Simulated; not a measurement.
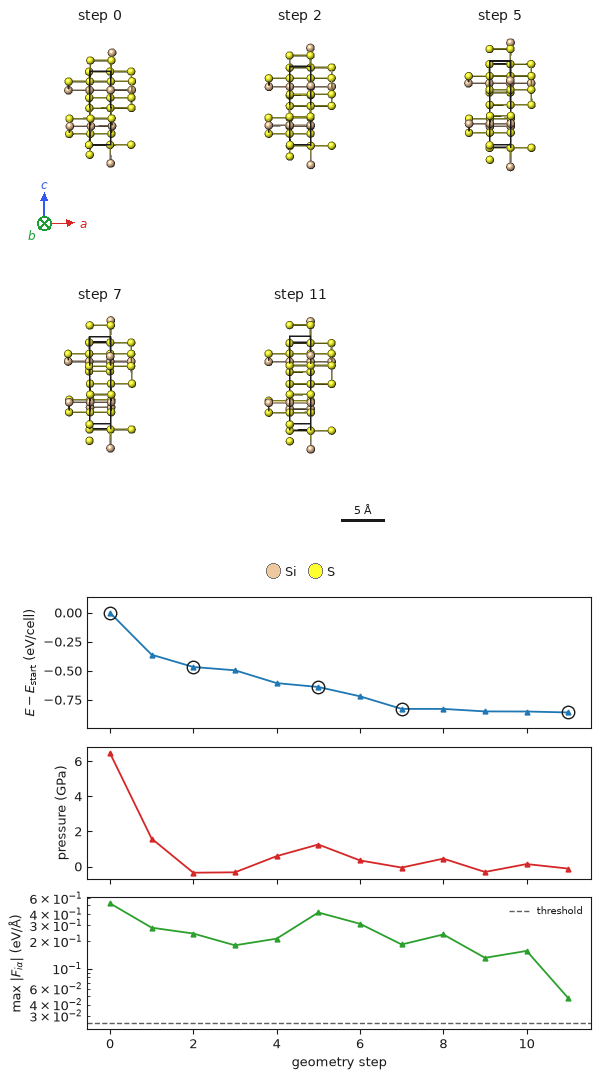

Frames of a relaxation of crystalline SiS3 (a generated structure, set up in P1) (coarse preliminary run), marked on the history of the run. A ball-and-stick model of the cell of the calculation, seen along the b axis.

These are results of DFT PBE, scalar-relativistic, plane waves, PAW, not measurements. Set-up: plane-wave cutoff 420 eV; k-point mesh 8 × 4 × 4; occupations gaussian; smearing width 0.2 eV; no spin polarisation; cell and atoms relaxed; force threshold 0.025 eV/Å; at most 60 steps.

Describe the path.

The run was cut off at its time limit before the relaxation converged, so the last structure is only a point on the way. After 11 geometry steps the energy has fallen by 0.858 eV per cell of the calculation. Largest force component: 0.53 eV/Å at the start, 0.047 eV/Å at the end. Pressure: 6.47 GPa at the start and −0.12 GPa at the end. An S atom moves most relative to the cell: 0.52 Å along [1 −2 1]. By element the largest moves are S 0.52 Å, Si 0.19 Å. The drawn cell changes as follows: a 2.475 → 2.464 Å (−0.4 %), b 6.020 → 6.221 Å (+3.3 %), c 8.941 → 10.875 Å (+21.6 %), α 105.7° → 115.9°, β 89.8° → 90.0°, γ 89.8° → 90.0°; the volume changes by +17.0 %. Among the contacts that change: S–S 2.476 → 3.422 Å, S–S 2.488 → 3.412 Å, S–Si 2.297 → 2.726 Å, S–Si 2.439 → 2.604 Å. Bonds break: S–S (2.48 → 3.42 Å), S–S (2.49 → 3.41 Å). Bond angles that change, for instance: S–Si–S 91.8° → 72.9°, Si–S–S 102.1° → 120.6°, S–Si–S 86.3° → 102.0°. The space group stays P1 (No. 1). Cost: 9.6 min on 1 thread of Intel(R) Xeon(R) Processor @ 2.50GHz (Skylake/Cascade Lake) (shared host), peak memory 0.5 GiB. From step 0 to 2: a Si atom moves most (0.15 Å), volume +8.5 %, energy −0.467 eV per cell of the calculation. From step 2 to 5: an S atom moves most (0.26 Å), volume +1.7 %, energy −0.172 eV per cell of the calculation. From step 5 to 7: an S atom moves most (0.20 Å), volume +5.1 %, energy −0.188 eV per cell of the calculation. From step 7 to 11: an S atom moves most (0.14 Å), volume +0.9 %, energy −30.5 meV per cell of the calculation.
